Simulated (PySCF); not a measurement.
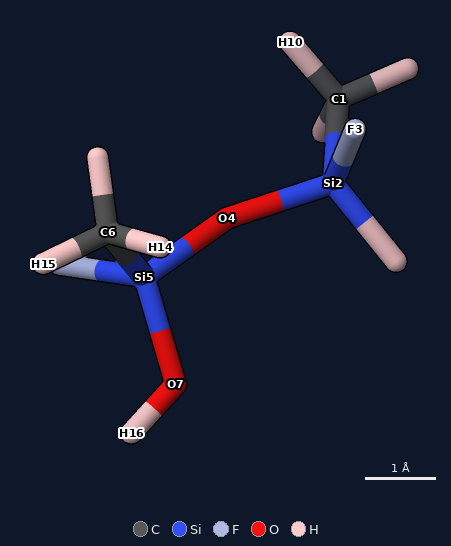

*The structure as given in the input (stick view, seen at a tilt; atoms are numbered from 1 in the order of the input).*

Bond lengths as drawn: C–H 1.09 Å, C–Si 1.88 to 1.89 Å, F–Si 1.61 Å, H–O 0.95 Å, H–Si 1.45 Å and O–Si 1.61 to 1.62 Å.

# C2H8F2O2Si2: NMR shielding calculation

The run: NMR shielding calculation of C2H8F2O2Si2, SMILES C[Si@@H](F)O[Si@](C)(O)F. Method and program: GIAO mPW1PW91/pcSseg-1 NMR shielding, non-relativistic, IEF-PCM acetone (PySCF 2.14.0).

The geometry comes from this level: GFN2-xTB. Figures and captions count atoms from 1; the log counts them from 0 in places.

**Input**
```
{"job": {"xc": "mPW1PW91", "basis": "pcSseg-1", "solvent": "acetone", "kind": "nmr", "pop": false}, "charge": 0, "multiplicity": 1}
C      2.944665     0.539504    -0.419826
Si     1.481536     0.335256     0.753472
F      0.995243     1.791231     1.253047
O      0.242604    -0.259861    -0.090951
Si    -1.258729    -0.796909    -0.290728
C     -2.544663     0.577128    -0.221212
O     -1.465189    -2.002475     0.767429
F     -1.246727    -1.450429    -1.766432
H      3.287615    -0.417326    -0.800813
H      2.677419     1.156013    -1.275006
H      3.781663     1.015623     0.081953
H      1.684041    -0.426310     1.971110
H     -2.258901     1.412015    -0.852973
H     -2.658821     0.957827     0.789107
H     -3.517551     0.230281    -0.557508
H     -2.151804    -2.652622     0.647920
```

The first line tells a small driver script what to run in PySCF; the rest is the geometry in Å.

Command:
```bash
OMP_NUM_THREADS=1 python <driver script> task.json out
```

**Log**
```
coarse grid: 14728 points
cycle   1  E = -1009.9912333369  dE =  8.438e-01  |g| = 1.227e+00  |ddm| = 3.628e+00
cycle   2  E = -1009.7850199863  dE =  2.062e-01  |g| = 1.668e+00  |ddm| = 1.739e+00
cycle   3  E = -1010.2403466980  dE = -4.553e-01  |g| = 1.117e-01  |ddm| = 1.070e+00
cycle   4  E = -1010.2426803001  dE = -2.334e-03  |g| = 4.273e-02  |ddm| = 1.000e-01
cycle   5  E = -1010.2430294235  dE = -3.491e-04  |g| = 1.068e-02  |ddm| = 2.825e-02
cycle   6  E = -1010.2430456243  dE = -1.620e-05  |g| = 3.161e-03  |ddm| = 7.529e-03
cycle   7  E = -1010.2430474510  dE = -1.827e-06  |g| = 3.658e-04  |ddm| = 2.145e-03
final grid: 134872 points
cycle   8  E = -1010.3174677110  dE = -3.220e-05  |g| = 7.163e-03  |ddm| = 1.524e-02
cycle   9  E = -1010.3174590039  dE =  8.707e-06  |g| = 9.906e-03  |ddm| = 1.033e-02
cycle  10  E = -1010.3174779770  dE = -1.897e-05  |g| = 8.006e-04  |ddm| = 6.062e-03
cycle  11  E = -1010.3174780971  dE = -1.201e-07  |g| = 1.547e-04  |ddm| = 5.701e-04
cycle  12  E = -1010.3174781016  dE = -4.512e-09  |g| = 6.271e-05  |ddm| = 1.313e-04
cycle  13  E = -1010.3174781022  dE = -5.482e-10  |g| = 1.676e-05  |ddm| = 4.226e-05
```

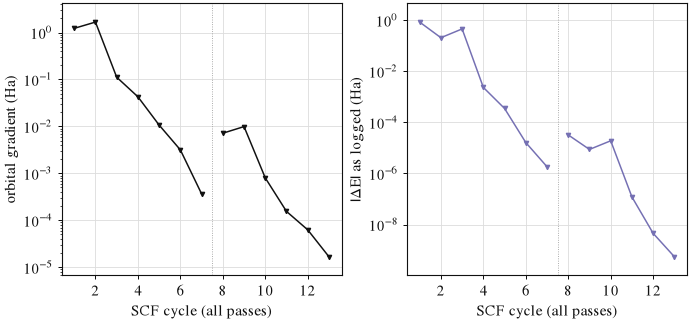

*Convergence of the self-consistent field: orbital gradient and size of the energy change against the SCF cycle. The dotted line marks the change from a coarse to the final integration grid.*

The first 7 cycles use a coarse grid, the final grid takes over at cycle 8, and the field converges after 13 cycles in all.

```
converged SCF energy = -1010.3174781022

GIAO shielding tensors (ppm)
atom      isotropic    diamagn.    paramagn.     s11        s22        s33       span
  0 C      185.616     255.807     -70.191    178.364    181.042    197.441     19.077
  1 Si     363.716     881.121    -517.404    325.294    347.694    418.161     92.866
  2 F      332.722     473.516    -140.794    262.951    353.978    381.237    118.286
  3 O      233.516     401.196    -167.680    187.541    232.781    280.225     92.684
  4 Si     397.231     881.195    -483.963    369.447    382.110    440.138     70.691
  5 C      189.726     257.632     -67.906    184.632    185.967    198.579     13.946
  6 O      280.193     389.736    -109.544    249.545    268.026    323.007     73.462
  7 F      317.092     472.589    -155.497    269.078    289.794    392.405    123.327
  8 H       31.311      30.703       0.609     26.870     29.144     37.919     11.049
  9 H       31.153      32.088      -0.935     26.847     29.291     37.322     10.475
 10 H       31.429      27.488       3.941     27.027     28.223     39.037     12.009
 11 H       26.678      30.339      -3.661     22.925     24.696     32.414      9.489
 12 H       31.363      33.048      -1.684     26.759     29.264     38.067     11.308
 13 H       31.351      32.083      -0.732     27.092     28.999     37.964     10.872
 14 H       31.441      28.054       3.386     26.731     28.325     39.266     12.535
 15 H       28.491      29.150      -0.659     20.477     21.849     43.146     22.669
```

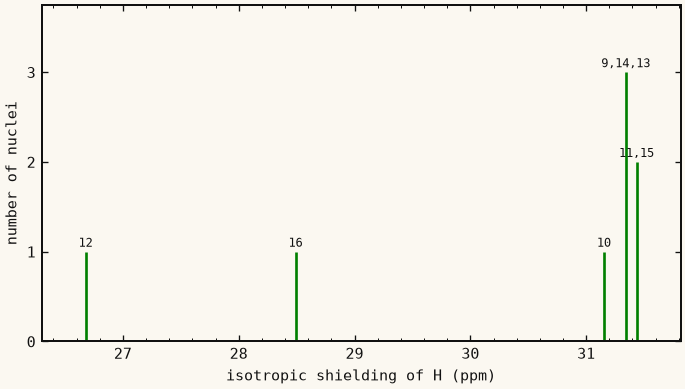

*Isotropic shieldings of the hydrogen nuclei in this fixed geometry, labelled by atom number; shielding grows to the right, so chemical shift grows to the left.*

The least shielded is H12 (26.7 ppm), the most shielded H15 (31.4 ppm).

**Summary**

```tsv
quantity	value
outcome	converged
total energy	−1010.317478 hartree
HOMO	−8.93 eV
LUMO	1.17 eV
dipole moment	1.29 D
isotropic shielding, C	185.6 to 189.7 ppm
isotropic shielding, Si	363.7 to 397.2 ppm
isotropic shielding, F	317.1 to 332.7 ppm
isotropic shielding, O	233.5 to 280.2 ppm
isotropic shielding, H	26.7 to 31.4 ppm
hardware	1 CPU thread, shared host
wall time	21 s
peak memory	0.99 GiB
```

Hardware used: one thread of Arm Neoverse V2. The machine was shared with other jobs.
